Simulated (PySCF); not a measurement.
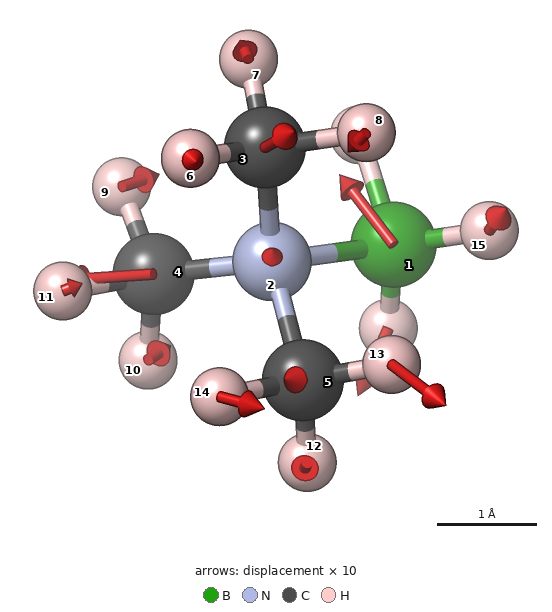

A relaxation of C$_{3}$H$_{12}$BN. The starting structure is drawn; red arrows show the displacements, 10 times their true length. The two geometries are superimposed by the best rigid fit.

Style: ball-and-stick. Shown at a tilt.

The start comes from GFN2-xTB. Its atoms were then displaced at random by about 0.03 Å.

Computed with PBE0-D3(BJ)/def2-SVP geometry optimisation, gas phase in PySCF 2.14.0, density-fitted response routines. 

Q: Describe the change and its energy.

A: Over 5 geometry steps the energy falls by 29.9 kcal/mol. The largest move after the best rigid fit is that of a C atom, 0.12 Å. Largest moves by element: C 0.12 Å, H 0.10 Å, B 0.10 Å, N 0.02 Å. Among the contacts that change: C–N 1.346 → 1.472 Å, B–H 1.126 → 1.226 Å, B–H 1.320 → 1.226 Å, C–H 1.186 → 1.097 Å. Bond angles that change, for instance: H–C–H 101.5° → 110.0°, N–C–H 118.9° → 110.7°, H–C–H 102.0° → 110.0°.

Time and hardware: the PBE0-D3(BJ)/def2-SVP geometry optimisation behind this (17 atoms in its input) took 80 s (wall time) on one thread of AMD EPYC, with a peak memory of 0.55 GiB. The host was shared, so the time is rough.
